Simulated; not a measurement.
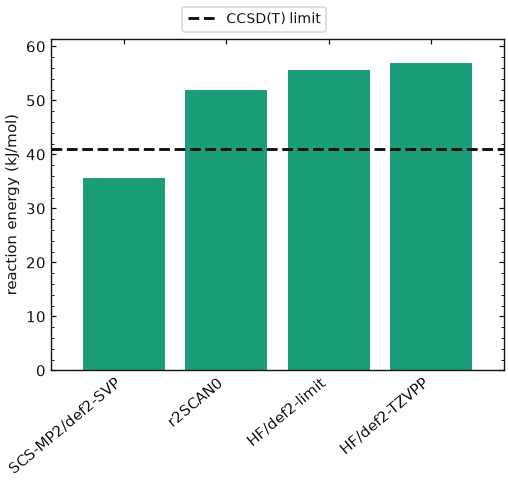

Electronic reaction energy of CH₃FSSn (C[S][Sn][F]) [singlet] + C₂H₇N (CNC) → C₂H₆FNSn (C[N](C)[Sn][F]) [singlet] + CH₄S (CS) (SMILES in brackets) at several levels (functionals in def2-TZVPP unless a basis is named), isolated molecules at PBE0-D4 triple-zeta geometries, minima by their frequencies, no zero-point or thermal terms. The line is frozen-core CCSD(T) at the basis limit (MP2 extrapolated from triple and quadruple zeta, plus CCSD(T) less MP2 in a smaller set). The distance of SCS-MP2/def2-SVP to the limit includes basis error. Core potentials past Kr.

Question: What range do the values span, the line included?

Answer: From 35.7 kJ/mol (SCS-MP2/def2-SVP) to 56.9 kJ/mol (HF/def2-TZVPP).

Question: Give the values.

Answer:
```csv
level,kJ/mol,less CCSD(T) limit
SCS-MP2/def2-SVP,35.7,−5.3
r2SCAN0,51.9,11.0
HF/def2-limit,55.6,14.7
HF/def2-TZVPP,56.9,15.9
CCSD(T) limit,40.9,0.0
```

Caveats: outer-core shells are correlated without core-valence functions, which makes the correlated values less sure; spin-orbit coupling is left out, and with Sn it can shift these values; one conformer of each flexible molecule.
